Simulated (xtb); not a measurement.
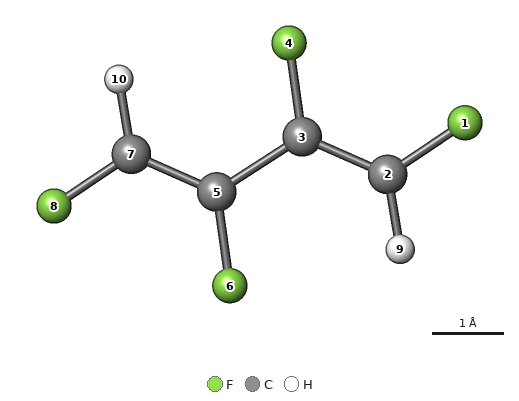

**Figure 1.** The structure as given in the input (ball-and-stick view, seen on its broad side; atoms are numbered from 1 in the order of the input). Bond lengths as drawn: C–C 1.33 to 1.45 Å, C–F 1.33 to 1.34 Å and C–H 1.08 Å.

## Run report: C₄H₂F₄, energy and gradient calculation

System: C₄H₂F₄, SMILES FC=C(F)C(F)=CF.
Method: GFN-FF (xtb 6.7.1).

The geometry comes from this level: GFN2-xTB.

**Input file (input.xyz)**
```
10
C4H2F4
F     -1.62368000     2.39454000     0.79680000
C     -1.09558000     1.47874000    -0.00739000
C     -0.29232000     0.50682000     0.43009000
F      0.03626000     0.39328000     1.72859000
C      0.29441000    -0.50581000    -0.43116000
F     -0.03380000    -0.39182000    -1.72935000
C      1.09568000    -1.47869000     0.00800000
F      1.62229000    -2.39533000    -0.79666000
H     -1.37751000     1.59195000    -1.04302000
H      1.37424000    -1.59369000     1.04411000
```

Command:
```bash
xtb input.xyz --grad --gfnff --chrg 0 | tee out.txt
```

**Log**
```
* xtb version 6.7.1
   ID    Z sym.   atoms
    1    9 F      1, 4, 6, 8
    2    6 C      2, 3, 5, 7
    3    1 H      9, 10

           -------------------------------------------------
          |                Calculation Setup                |
           -------------------------------------------------

          program call               : xtb input.xyz --grad --gfnff --chrg 0
          coordinate file            : input.xyz
          omp threads                :                     1

          ==================== Thresholds ====================
          CN  :   150.00000
          rep :   500.00000
          disp:  2500.00000
          HB1 :   250.00000
          HB2 :   450.00000

          Pauling EN used:
          Z : 1  EN :  2.20
          Z : 6  EN :  2.55
          Z : 9  EN :  3.98
          electric field strengths (au): 0.000

           -------------------------------------------------
          |           Force Field Initialization            |
           -------------------------------------------------

          distances ...
          ----------------------------------------
          generating topology and atomic info file ...
          pair mat ...
          computing topology distances matrix with Floyd-Warshall algo ...
          making topology EEQ charges ...
          #fragments for EEQ constrain: 1
          ----------------------------------------
          generating topology and atomic info file ...
          pair mat ...
          computing topology distances matrix with Floyd-Warshall algo ...
          making topology EEQ charges ...
          #fragments for EEQ constrain: 1
          rings ...
          # BATM   40
          # H in HB   2

  atom   neighbors  erfCN metchar sp-hybrid imet pi  qest     coordinates
    1  F       1    0.98   0.00         0    0    1  -0.174   -3.068311    4.525025    1.505734
    2  C       3    2.79   0.00         2    0    1   0.093   -2.070346    2.794414   -0.013965
    3  C       3    2.80   0.00         2    0    1   0.127   -0.552405    0.957751    0.812752
    4  F       1    0.98   0.00         0    0    1  -0.175    0.068521    0.743191    3.266562
    5  C       3    2.80   0.00         2    0    1   0.127    0.556354   -0.955842   -0.814774
    6  F       1    0.98   0.00         0    0    1  -0.175   -0.063873   -0.740432   -3.267998
    7  C       3    2.79   0.00         2    0    1   0.093    2.070535   -2.794319    0.015118
    8  F       1    0.98   0.00         0    0    1  -0.174    3.065684   -4.526518   -1.505469
    9  H       1    0.97   0.00         0    0    0   0.130   -2.603117    3.008350   -1.971022
   10  H       1    0.97   0.00         0    0    0   0.130    2.596937   -3.011638    1.973082

          #atoms :   10
          #bonds :   9
          #angl  :   12
          #tors  :   16
          #nmol  :   1
          #optfrag :   1
           -------------------------------------------------
          |                   G F N - F F                   |
          |          A general generic force-field          |
          |                  Version 1.0.3                  |
           -------------------------------------------------
          Number of HB bonds (bound hydrogen)     132
          Number of HB bonds (unbound hydrogen)   48
          Number of XB bonds                      0

 E+G (total)                   0 d,  0 h,  0 min,  0.000 sec
 distance/D3 list               ...        0 min,  0.000 sec (  0.775%)
 non bonded repulsion           ...        0 min,  0.000 sec ( 13.738%)
 dCN                            ...        0 min,  0.000 sec (  2.288%)
 EEQ energy and q               ...        0 min,  0.000 sec (  7.564%)
 D3                             ...        0 min,  0.000 sec ( 10.799%)
 EEQ gradient                   ...        0 min,  0.000 sec (  3.050%)
 bonds                          ...        0 min,  0.000 sec (  6.715%)
 bend and torsion               ...        0 min,  0.000 sec ( 12.139%)
 bonded ATM                     ...        0 min,  0.000 sec (  5.233%)
 HB/XB (incl list setup)        ...        0 min,  0.000 sec ( 31.173%)

         :::::::::::::::::::::::::::::::::::::::::::::::::::::
         ::                     SUMMARY                     ::
         :::::::::::::::::::::::::::::::::::::::::::::::::::::
         :: total energy              -1.533269580302 Eh    ::
         :: gradient norm              0.024833911031 Eh/a0 ::
         ::.................................................::
         :: bond energy               -1.560369726740 Eh    ::
         :: angle energy               0.003616986753 Eh    ::
         :: torsion energy             0.000000093534 Eh    ::
         :: repulsion energy           0.089658596259 Eh    ::
         :: electrostat energy        -0.059542960601 Eh    ::
         :: dispersion energy         -0.003970913794 Eh    ::
         :: HB energy                 -0.000065103231 Eh    ::
         :: XB energy                  0.000000000000 Eh    ::
         :: bonded atm energy         -0.002596552481 Eh    ::
         :: external energy            0.000000000000 Eh    ::
         :: add. restraining           0.000000000000 Eh    ::
         :: total charge              -0.000000000000 e     ::
         :::::::::::::::::::::::::::::::::::::::::::::::::::::

           -------------------------------------------------
          |                Property Printout                |
           -------------------------------------------------

molecular dipole:
                 x           y           z       tot (Debye)
 q only:       -0.001      -0.001       0.000       0.003

           -------------------------------------------------
          | TOTAL ENERGY               -1.533269580302 Eh   |
          | GRADIENT NORM               0.024833911031 Eh/α |
           -------------------------------------------------
########################################################################
[WARNING] Runtime exception occurred
-1- gfnff_setup: Could not read topology file.
########################################################################

------------------------------------------------------------------------
------------------------------------------------------------------------
 total:
 *  cpu-time:     0 d,  0 h,  0 min,  0.002 sec
 * ratio c/w:     0.999 speedup
 SCF:
 *  cpu-time:     0 d,  0 h,  0 min,  0.000 sec
 * ratio c/w:     1.000 speedup
```

**Standard error**
```
normal termination of xtb
```

**Results in brief**

```tsv
quantity	value
outcome	converged
total energy	−1.533270 hartree
dispersion energy	−0.003971 hartree
largest force	0.660 eV/Å
dipole moment	0.00 D
hardware	1 thread of AMD EPYC (Zen 5), 192 GiB of memory available, shared host
peak memory	0.071 GiB
```
